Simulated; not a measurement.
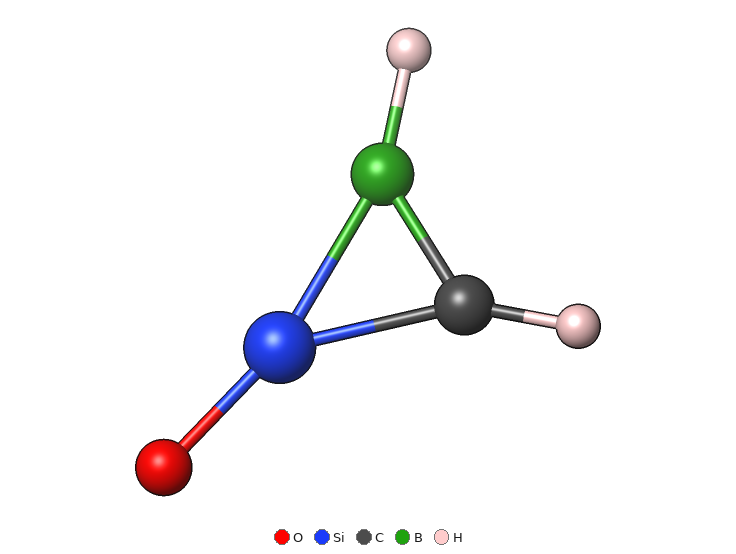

Ball-and-stick drawing of a structure. Every bond is drawn as one stick, whatever its order.

Charge −1, singlet. The geometry was computed by an optimisation with PBE0-D4/def2-TZVPD. No frequency run is at hand to confirm it as a minimum.

Count the atoms of each element.

Answer. CH₂BOSi⁻, 6 atoms: 1 carbon, 2 hydrogen, 1 boron, 1 oxygen and 1 silicon.

Count the bonded pairs by element.

Answer. 1 O–Si, 1 C–Si, 1 C–B, 1 B–Si, 1 C–H, 1 B–H.

How many sets of symmetry-equivalent atoms are there?

Answer. 6: 1 O, 1 Si, 1 C, 1 B, 1 H, 1 H.

Time and hardware: the PBE0-D4/def2-TZVPD relaxation behind this (6 atoms in its input) took 35 s of wall time on 2 threads of Arm Neoverse V1. The host was shared, and the program was a development build.
